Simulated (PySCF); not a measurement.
## A study: C$_{4}$H$_{12}$O$_{4}$Ti, SMILES `CO[Ti](OC)(OC)OC`

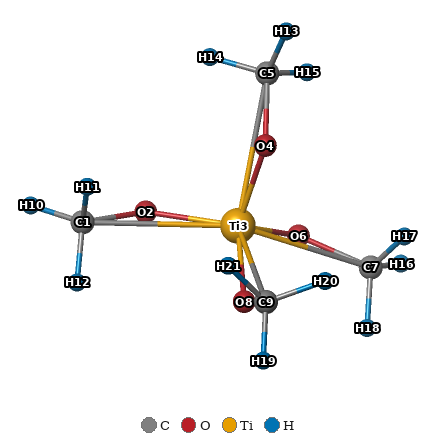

The molecule, with its atoms numbered as below. No frequency check shows the geometry to be a minimum.

Geometry (Å), atoms numbered from 1:

```
C1       2.6651    0.0057   -0.8542
O2       1.4104   -0.5474   -1.0907
Ti3     -0.0010   -0.0247   -0.2225
O4      -0.0013   -0.7917    1.3402
C5      -0.0083   -2.1806    1.4764
O6      -1.4160   -0.5380   -1.0890
C7      -2.6667    0.0236   -0.8510
O8       0.0051    1.6757    0.0729
C9       0.0148    2.3542    1.2877
H10      3.4219   -0.5318   -1.4458
H11      2.9327   -0.0806    0.2156
H12      2.6859    1.0701   -1.1453
H13     -0.0086   -2.4412    2.5461
H14      0.8900   -2.6187    1.0044
H15     -0.9071   -2.6126    1.0055
H16     -3.4278   -0.5088   -1.4417
H17     -2.9335   -0.0609    0.2191
H18     -2.6807    1.0881   -1.1421
H19      0.0184    3.4396    1.1042
H20     -0.8890    2.1001    1.8777
H21      0.9046    2.0941    1.8766
```

## 1. Bonding charge

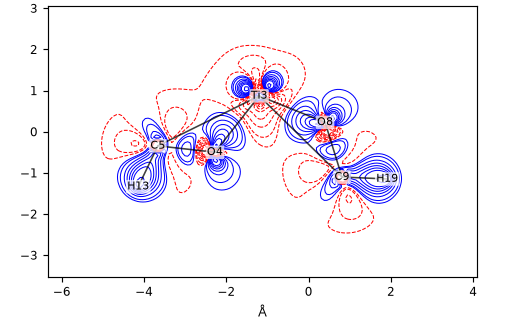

Deformation density (molecule less spherical, spin-averaged free atoms) in the plane of Ti3, O4, C5, O8, C9, H13 and H19; contours at ±0.05 to ±0.8 e/Å³; solid blue lines: gain, dashed red lines: loss.

Computed with PySCF, B3LYP/def2-SVP, geometry: GFN2-xTB. This is a single-reference result, which may miss multireference character in this system.

> How much density has each bond in this plane gained at its critical point, relative to the free atoms?

C9–H19: +0.71 e/Å³ at the bond critical point (bond length 1.10 Å, Mayer order 1.0). C5–H13: +0.71 e/Å³ at the bond critical point (bond length 1.10 Å, Mayer order 1.0). Ti3–O4: +0.14 e/Å³ at the bond critical point (bond length 1.74 Å, Mayer order 1.1). Ti3–O8: +0.11 e/Å³ at the bond critical point (bond length 1.73 Å, Mayer order 1.1); up to 0.6 Å beside the axis the gain reaches +0.34 e/Å³. O4–C5: +0.08 e/Å³ at the bond critical point (bond length 1.40 Å, Mayer order 0.9); up to 0.6 Å beside the axis the gain reaches +0.27 e/Å³. O8–C9: +0.07 e/Å³ at the bond critical point (bond length 1.39 Å, Mayer order 0.9); up to 0.6 Å beside the axis the gain reaches +0.27 e/Å³. In all, 4.8 electrons gather in the regions of gain relative to the promolecule. A small or negative value marks a very polar bond, one between electron-rich atoms, whose free-atom densities already overlap strongly, a long bond to a heavier atom, or a closed-shell contact such as a hydrogen bond.

> Where do the Hirshfeld charges lie?

The highest Hirshfeld charge is on Ti3 (+0.61 e), the lowest on O4 (−0.26 e).

| atom | charge (e) |
| --- | --- |
| C1 | −0.02 |
| O2 | −0.26 |
| Ti3 | +0.61 |
| O4 | −0.26 |
| C5 | −0.02 |
| O6 | −0.26 |
| C7 | −0.02 |
| O8 | −0.25 |
| C9 | −0.01 |
| H10 | +0.04 |
| H11 | +0.04 |
| H12 | +0.04 |
| H13 | +0.04 |
| H14 | +0.04 |
| H15 | +0.04 |
| H16 | +0.04 |
| H17 | +0.04 |
| H18 | +0.04 |
| H19 | +0.04 |
| H20 | +0.04 |
| H21 | +0.04 |

## 2. Bond critical points

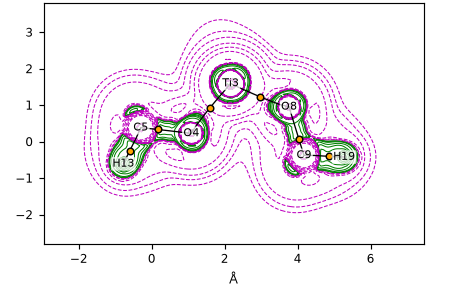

Negative Laplacian of the density (−∇²ρ) in the plane of Ti3, O4, C5, O8, C9, H13 and H19 (solid green lines positive, dashed magenta lines negative, contours at ±0.02 to ±8 a.u.), with bond paths and bond critical points (dots).

> At which bond critical points in this plane is charge locally concentrated, and at which depleted?

Concentrated (∇²ρ < 0): C9–H19 (−1.04 a.u.); C5–H13 (−1.03 a.u.); O8–C9 (−0.33 a.u.); O4–C5 (−0.37 a.u.). Depleted (∇²ρ > 0): Ti3–O8 (+0.92 a.u., H = −0.066); Ti3–O4 (+0.86 a.u., H = −0.065). A positive Laplacian with negative H is typical of metal–ligand bonds.

> Where along O8–C9 does the critical point lie?

0.92 Å from O8 and 0.47 Å from C9.

## 3. Local ionisation energy

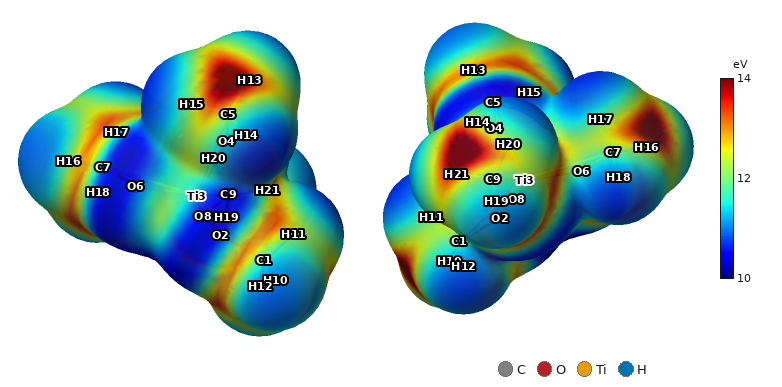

Average local ionisation energy on the surface of electron density 0.001 a.u. (back view left, front view right).

> Locate the minima of the map.

The lowest value is 10.1 eV, off the O2–Ti3 bond (2.0 to 2.1 Å from its atoms). Further minima include 10.2 eV, 1.8 Å from O2; 10.5 eV, 1.8 Å from O8. For comparison, the highest occupied orbital lies at −7.4 eV.

> What volume does the surface enclose, and what is the dipole moment?

About 195 Å³; the dipole moment is 1.8 D.

## 4. In an electric field

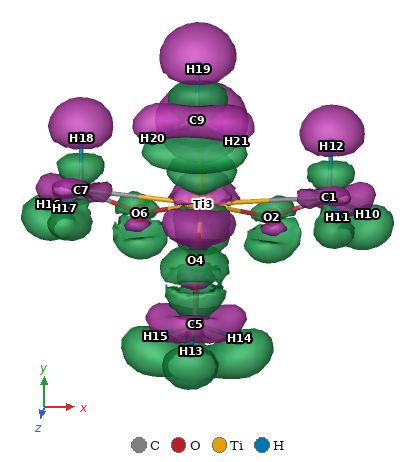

Change of the electron density in a uniform field of 0.51 V/Å, surfaces at ±0.004 e/Å³ (green: gain, purple: loss).

PySCF calculation, BP86/def2-SVP, gas phase; geometry: GFN2-xTB. This is a single-reference result, which may miss multireference character in this system. A basis without diffuse functions makes polarisabilities too small.

The field was applied in both directions; the picture shows the one opposite to the script's first.

> Along which Cartesian direction does the field point?

Along +y: electrons gather on the −y side, against the field.

> How large is the response?

The induced dipole is 2.34 D (along the field); α along this axis, from the fields in both directions, is 92 bohr³ (13.7 Å³).

## 5. Removing or adding an electron

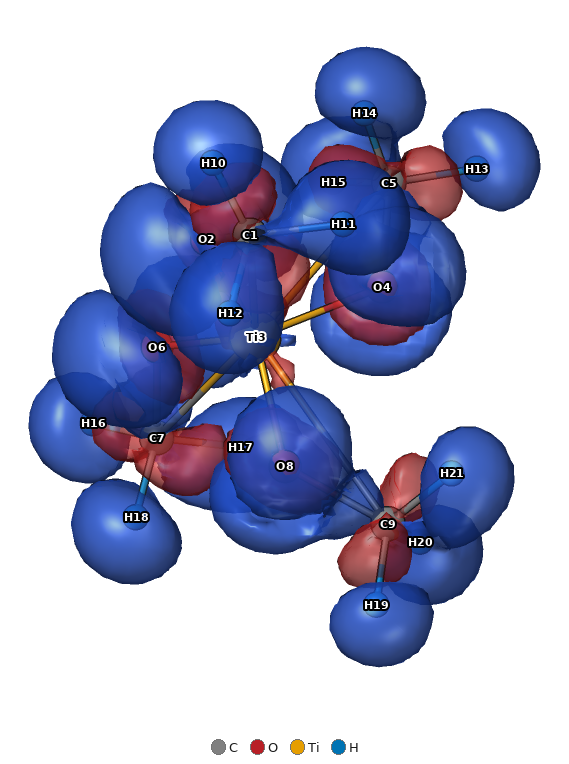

Fukui function f⁻ = ρ(N) − ρ(N−1) at fixed geometry, surfaces at ±0.01 e/Å³ (blue positive, red negative).

Level of theory: PBE/def2-SVP (PySCF), at a geometry from GFN2-xTB. This is a single-reference result, which may miss multireference character in this system.

> Which atoms respond most to the removal of an electron?

f⁻ (Hirshfeld-condensed) is largest on O2 and O6 (0.10 each), O4 (0.09) and O8 (0.07); the vertical ionisation energy is 8.70 eV (the stability of the cation's solution wasn't checked). Condensed values hint at sites of electrophilic attack but needn't mark the atom that reacts. Shares this close don't rank the sites. Orbital relaxation makes it negative in places (0.22 e in all).

## 6. Localised orbitals

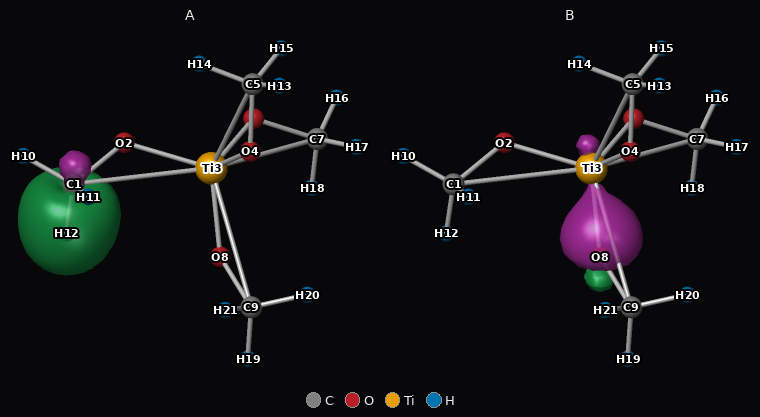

Intrinsic bond orbitals (IBO), occupied; each surface holds about 80 % of the orbital's density. Energies are diagonal elements of the Fock matrix.

Computed with PySCF, PBE0/def2-SVP, geometry: GFN2-xTB. This is a single-reference result, which may miss multireference character in this system.

> Identify each orbital.

By panel:
- A: σ bond C1–H12 (C1 57 %, H12 43 %; −13.6 eV)
- B: pair mostly on O8, shared in part with Ti3 (O8 82 %, Ti3 17 %; −16.6 eV)

The PySCF runs shown took 24 s, 98 s, 3.7 min and 25 s on 1 thread of AMD EPYC 9R45 96-Core Processor (Zen 5) (shared host).
